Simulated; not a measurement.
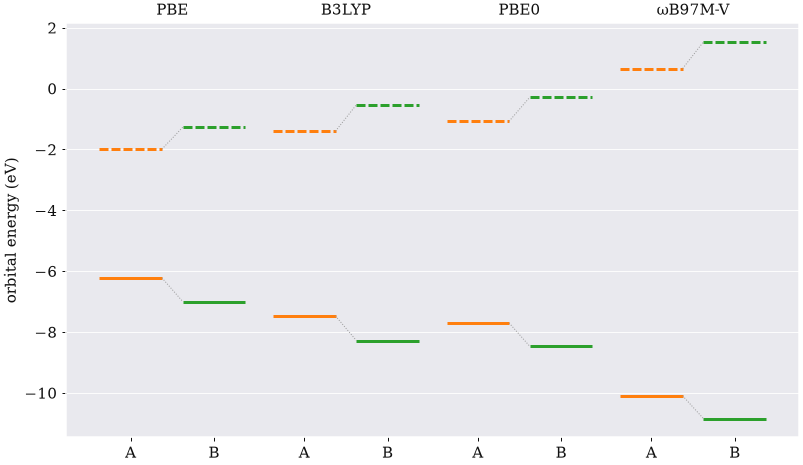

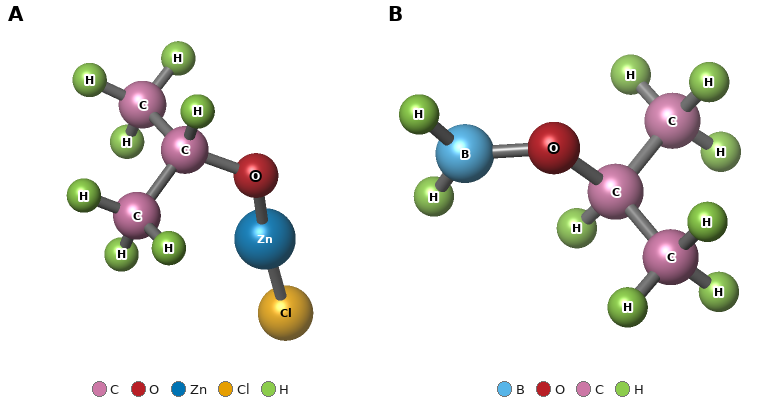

One change: A, C₃H₇ClOZn (SMILES CC(C)[O][Zn][Cl]), becomes B, C₃H₉BO (SMILES BOC(C)C). ZnCl (bound through Zn) on O is replaced by BH₂. HOMO (solid) and LUMO (dashed) computed in def2-TZVPP at PBE0-D4/def2-TZVP geometries, both minima by their frequencies, gas phase. Empty levels above zero depend strongly on the basis.

Q: What does the change do to HOMO and LUMO?

A: PBE: the HOMO falls by 0.78 eV, the LUMO rises by 0.72 eV, and the separation goes from 4.23 to 5.73 eV. B3LYP: the HOMO falls by 0.81 eV, the LUMO rises by 0.86 eV, and the separation goes from 6.07 to 7.74 eV. PBE0: the HOMO falls by 0.77 eV, the LUMO rises by 0.79 eV, and the separation goes from 6.63 to 8.19 eV. ωB97M-V: the HOMO falls by 0.75 eV, the LUMO rises by 0.88 eV, and the separation goes from 10.75 to 12.38 eV.

Q: Do the functionals agree on the effect?

A: They agree on the direction for both levels; the HOMO shift lies between −0.81 and −0.75 eV and the LUMO shift between 0.72 and 0.88 eV, while the separations themselves differ by up to 6.7 eV between functionals.

Note: one conformer of each flexible molecule.
